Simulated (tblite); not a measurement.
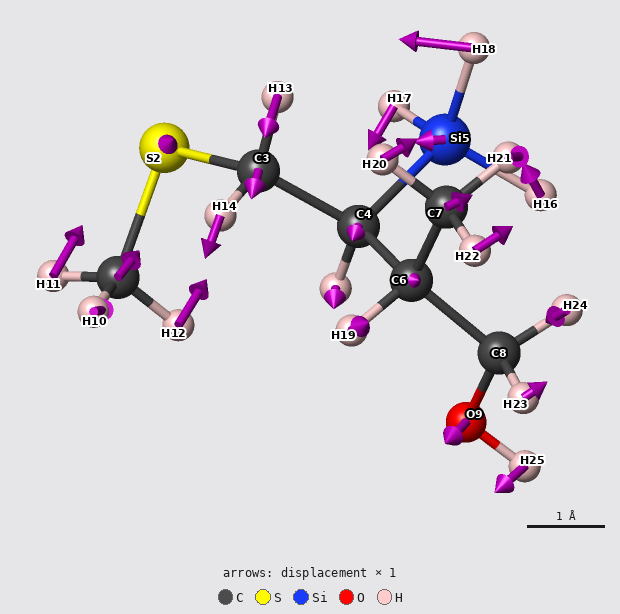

This is a relaxation of C$_{6}$H$_{16}$OSSi. The starting structure is drawn; purple arrows show the displacements, at their true length. The two geometries are superimposed by the best rigid fit.

A ball-and-stick model, seen from a free direction.

All numbers below come from GFN2-xTB geometry optimisation, gas phase in tblite. 

### Atoms of which element are displaced furthest, and by how much?

Hydrogen: up to 1.00 Å, against 0.65 Å for oxygen.

### What did the optimiser do to the structure, and how much energy did it gain?

Over 217 geometry steps the energy falls by 5.01 kcal/mol. The largest move after the best rigid fit is that of an H atom, 1.00 Å. Largest moves by element: H 1.00 Å, O 0.65 Å, C 0.62 Å, Si 0.43 Å, S 0.36 Å. Among the contacts that change: S–Si 3.667 → 3.153 Å, C–C 1.568 → 1.521 Å, C–C 1.581 → 1.537 Å, H–Si 1.491 → 1.460 Å. Among the angles between lasting bonds that change: S–C–H 107.8° → 103.8°, C–C–C 113.8° → 110.3°, C–C–Si 112.7° → 109.4°. Among other motions, groups turn about C–C by about 25°. Cost: 2.4 s on 1 thread of Arm Neoverse V1, with other jobs on the host.
